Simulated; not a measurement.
## ZnSe₂: single-point calculation

The run: single-point calculation of ZnSe₂ (I4/mmm, 3 atoms in the cell). Method and program: DFT, PBE, plane waves, PAW, no spin polarisation.

The structure was made by a generator, so it may or may not be a known phase.

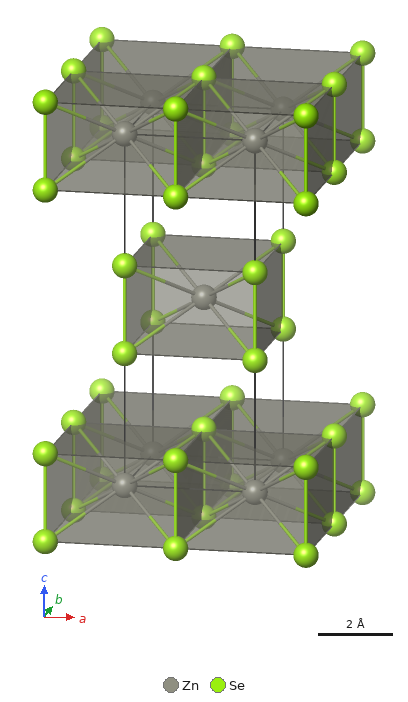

Fig. 1: The structure (polyhedral view of the cell 2 times as large as that of the calculation, set on its symmetry axes, seen slightly off an axis; polyhedra are completed across the faces of the cell).

Input file:
```yaml
crystal:
  lattice:
    - [-1.8133723557, 1.8133723557, 4.9235569757]
    - [1.8133723557, -1.8133723557, 4.9235569757]
    - [1.8133723557, 1.8133723557, -4.9235569757]
  atoms:
    - { symbol: Zn, position: [0.0, 0.0, 0.0] }
    - { symbol: Se, position: [0.3750912206, 0.3750912206, 0.0] }
    - { symbol: Se, position: [0.6249087794, 0.6249087794, 0.0] }
basis:
  ecutwfc: 420
kpoints:
  mp_grid: { grid: [18, 18, 18] }
hamiltonian:
  xc: pbe
scf:
  occupations: { method: gaussian, width: 0.1 }
  mixing: { algorithm: anderson, beta: 0.7 }
output:
  forces: true
  eigenvalues: true
  stress: true
```

Command:
```bash
dft run input.yaml --threads 1 --pin off --max-ram 2560MiB --backend cpu --events-out ev --progress --plain --runs-dir out
```

Output:
```
basis.fft_grid_basis auto: the FFT boxes are laid along the combinations [[1, 0, 1], [0, 1, 1], [0, 0, 1]] of the cell's own vectors, 3.627, 3.627 and 5.551 Å long. The dense box has 25×25×40 points. Along the cell's own vectors, as sized, it would have 40×40×40, 2.56 times as many. Of the 16 symmetry operations that the crystal satisfies within crystal.symmetry.tolerance (time reversal apart; of a slab, those that keep its plane) the dense box along the cell's own vectors carries 16, and the one as laid loses 12 of those. basis.fft_grid_basis: typed keeps the cell's own vectors: state it where this run's energies or levels are differenced outside the engine with another run's, or held beside a run that keeps those vectors.
Engine: dft, x86_64-unknown-linux-gnu
Pseudopotentials: kind: paw
Pseudopotential: Zn, paw, valence charge 12, recommended cutoff 420 eV (normal), Zn.paw
Pseudopotential: Se, paw, valence charge 16, recommended cutoff 420 eV (normal), Se.paw
Functional definition: PBE
  parameter kappa = 0.804
  parameter beta = 0.06672455060314922
  exchange = pbe_x(kappa = kappa, mu = beta*pi^2/3)
  correlation = pbe_c(beta = beta)
Crystal: 3 atoms, lattice volume = 64.761 Å³
Basis set: ecut = 420 eV, 1293 PW (Γ), FFT grids on a1+a3, a2+a3, a3, exchange–correlation on 50×50×80 points (8 copies of the dense FFT grid, shifted against one another)
Bands: 27, of which v1, the nominal top of the filled ones, is band 22 counted from 1 (21 counted from 0)
Symmetry: 16 space group operations
Space group: I4/mmm (ITA 139), of the structure as read, at distance tolerance 4.0e-5 Å
k-points: 480 of 5832
Non-local potential: Zn, projectors of the file, l = 0: 2, l = 1: 2, l = 2: 3, l = 3: 1
Non-local potential: Se, projectors of the file, l = 0: 2, l = 1: 2, l = 2: 3, l = 3: 1
PAW form: soft (Blöchl's): semilocal exchange-correlation on the pseudo side does not see the compensation charge
PAW one-centre angular grid: Zn, 590 points (default); XC on 64 Gauss nodes
PAW one-centre angular grid: Se, 590 points (default); XC on 64 Gauss nodes
Initial density: superposition of atomic densities (neutral atoms: chi_scale 0, normalization atom), corrected by the library's trained network
Initial wavefunctions: pseudopotential atomic-orbital guess
Functional: x = pbe(κ = 0.804, μ = 0.2195149727645171), c = pbe(β = 0.06672455060314922)
SCF iter   1: F=—  HF=-14256.839556 eV  |F-HF|=—  |Δ(HF+E_count)|=         —  Δρ=2.69e-3  dr2=7.77e-3  ethr=1.77e-3  ⟨swp⟩=5.5  Hψ=56266  notcnv=0
preconditioner: auto → Kerker (q_TF=auto, 2.558 Å⁻¹)  [metal: Δε(μ)=0.002 eV  Ē_g=10.438 eV  σ=0.100 eV  W_gap=0.01  n_scr=16 (ndim 8)  ℏωp=22.6 eV  f_vac=0.000  D(μ)=1.62/eV (n_scr^D=10)]
SCF iter   2: F=—  HF=-14256.838483 eV  |F-HF|=—  |Δ(HF+E_count)|=   1.07e-3  Δρ=1.39e-3  dr2=2.25e-3  ethr=1.77e-5  ⟨swp⟩=1.4  Hψ=17044  notcnv=0  κ⁻¹=1.0e0(r=1)
SCF iter   3: F=—  HF=-14256.838270 eV  |F-HF|=—  |Δ(HF+E_count)|=   2.13e-4  Δρ=7.76e-4  dr2=3.10e-4  ethr=5.11e-6  ⟨swp⟩=2.0  Hψ=17510  notcnv=0  defer=1  κ⁻¹=1.5e-2(r=2)
SCF iter   4: F=—  HF=-14256.838148 eV  |F-HF|=—  |Δ(HF+E_count)|=   1.22e-4  Δρ=3.29e-4  dr2=1.19e-4  ethr=7.04e-7  ⟨swp⟩=2.0  Hψ=17732  notcnv=0  κ⁻¹=3.5e-3(r=3)
SCF iter   5: F=—  HF=-14256.838136 eV  |F-HF|=—  |Δ(HF+E_count)|=   1.20e-5  Δρ=1.48e-4  dr2=1.16e-5  ethr=2.69e-7  ⟨swp⟩=2.5  Hψ=19986  notcnv=0  κ⁻¹=4.0e-4(r=4)
SCF iter   6: F=—  HF=-14256.838124 eV  |F-HF|=—  |Δ(HF+E_count)|=   1.20e-5  Δρ=5.85e-5  dr2=3.75e-6  ethr=2.64e-8  ⟨swp⟩=2.0  Hψ=23240  notcnv=0  κ⁻¹=2.3e-4(r=5)
SCF iter   7: F=—  HF=-14256.838123 eV  |F-HF|=—  |Δ(HF+E_count)|=   1.27e-6  Δρ=1.92e-5  dr2=2.27e-7  ethr=8.51e-9  ⟨swp⟩=2.0  Hψ=23226  notcnv=0  κ⁻¹=1.1e-5(r=6)
SCF iter   8: F=-14256.838123 eV  HF=-14256.838123 eV  |F-HF|=1.15e-7  |Δ(HF+E_count)|=   2.23e-8  Δρ=1.59e-5  dr2=9.53e-8  ethr=2.27e-10  ⟨swp⟩=6.4  Hψ=59603  notcnv=0
SCF 1 converged in 8 iterations: F = -14256.838123 eV  dr2 = 9.53e-8
  greatest PAW one-centre occupation: 1.000 electrons in one spin orbital (limit 2), on the Se atom at site 2 (counted from 0), in its partial waves of l = 2
```

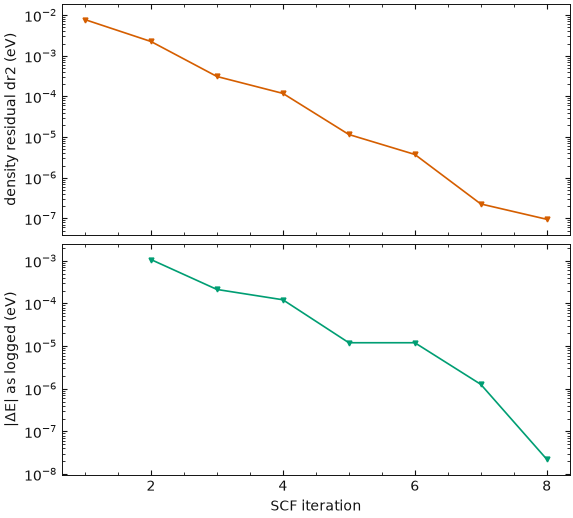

Fig. 2: Convergence of the self-consistent field: density residual dr2 and size of the energy change against the SCF iteration. The residual falls at every step.

```
SCF converged after 8 iterations
Stability not checked: this state was not tested for a lower state beside it, because the mixer in use, unlike msr1, does not test its closes by its own steps (another_mixer; see scf.mixing.algorithm and scf.lower_state_search)
Free energy (F): -14256.838123 eV
Harris-Foulkes:  -14256.838123 eV  (|F-HF|=1.15e-7)
Internal energy: -14256.829896 eV  (E = F + TS)
E sigma→0 (E₀):  -14256.834009 eV
Entropy (-TS):   -0.008227 eV (-2.742 meV/atom)
Fermi energy:    9.048640 eV
--- Per-component energies (eV) ---
  E_band       = -723.510798
  E_kinetic    = 364.874194
  E_local      = -6383.686944  (includes V_loc(G=0)·N_el)
  E_nonlocal   = -573.292513
  E_hartree    = 3039.678408
  E_xc         = -343.403369
  E_vxc        = -245.379541  (∫ρ·V_xc dr)
  E_paw        = -5653.844370  (= ΣΔE_a)
  E_vpaw       = 34.634279  (= ΣTr[D̂ρ^β])
  E_aug_tail   = -0.001544  (compensation charges beyond the density's cutoff)
  E_ewald      = -4707.153757
  E_smearing   = -0.008227  (= −TS)
  E_closure    = -0.000000  (closes the sum)
  Σ components = -14256.838123   (vs F -14256.838123, Δ=0.00e0)
--- Forces (eV/Å), atoms counted from 1 ---
  atom   1  Zn     0.00000000    -0.00000000    -0.00000000
  atom   2  Se    -0.00000000     0.00000000    -0.00432806
  atom   3  Se     0.00000000     0.00000000     0.00432806
  max |Σ_I F_I| component: 2.08e-17 eV/Å
--- Stress (GPa, compression-positive) ---
        0.008233      -0.000000      -0.000000
       -0.000000       0.008233       0.000000
       -0.000000       0.000000       0.029234
  P = ⅓ Tr σ = 0.0152 GPa (0.152 kbar)
--- Band table (eV; the first three rows and the last of 480) ---
  k-point 0: bands = ["-39.3693", "-39.3128", "-39.2886", "-39.2886", "-39.2726", "-39.2726", "-39.1085", "-39.1082", "-39.1072", "-39.1062", "-6.3303", "-2.7664", "1.7003", "1.8971", "2.0191", "2.0191", "2.0300", "3.4832", "6.8255", "6.8255", "8.0448", "8.4252", "8.4252", "10.0428", "14.7625", "14.8935", "15.8063"]
  k-point 1: bands = ["-39.3693", "-39.3128", "-39.2886", "-39.2886", "-39.2726", "-39.2726", "-39.1085", "-39.1082", "-39.1071", "-39.1062", "-6.2943", "-2.7571", "1.7208", "1.9002", "2.0146", "2.0161", "2.0333", "3.5036", "6.2598", "6.7171", "8.1161", "8.3103", "8.7452", "10.3666", "14.9087", "14.9472", "16.0322"]
  k-point 2: bands = ["-39.3693", "-39.3127", "-39.2887", "-39.2886", "-39.2726", "-39.2725", "-39.1083", "-39.1082", "-39.1070", "-39.1062", "-6.1898", "-2.7302", "1.7756", "1.9100", "1.9742", "2.0012", "2.0697", "3.5690", "5.4914", "6.4242", "7.5758", "8.0094", "9.8820", "10.9090", "15.1412", "15.2892", "15.8361"]
  k-point 479: bands = ["-39.3696", "-39.3125", "-39.2894", "-39.2894", "-39.2717", "-39.2717", "-39.1088", "-39.1078", "-39.1069", "-39.1066", "-5.8666", "-3.9292", "1.8952", "2.0303", "2.0313", "2.0327", "2.0327", "5.0883", "6.2319", "6.2319", "8.4853", "8.8373", "9.5796", "9.5796", "13.6662", "13.8365", "16.7291"]
```

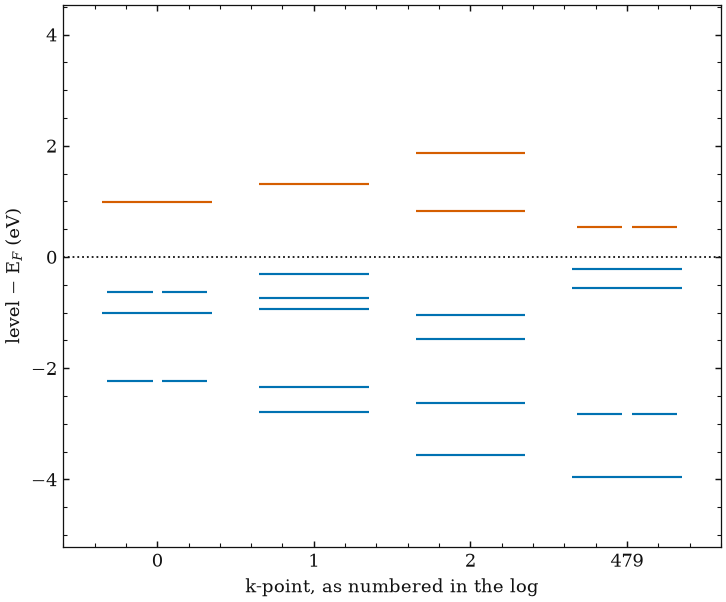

Fig. 3: Kohn–Sham levels near the Fermi level (dotted) at the few k-points that the log prints; levels within 0.02 eV of each other stand side by side. The system is metallic on the full mesh.

Results in brief:

| quantity | value |
| --- | --- |
| outcome | converged |
| space group (tolerance 0.01 Å) | I4/mmm (139) |
| electrons treated | 44 |
| free energy | −14256.8381 eV |
| Fermi energy | 9.049 eV |
| gap on the k-point mesh | none (metallic) |
| pressure | 0.02 GPa |
| largest force (length of the vector) | 0.004 eV/Å |
| hardware | 1 thread of Intel Xeon @ 2.70GHz, 189 GiB of memory available, shared host |
| wall time | 36 s |
| peak memory | 0.83 GiB |

Settings chosen away from the usual ones: scf.mixing.algorithm set to anderson; scf.mixing.beta set to 0.7.
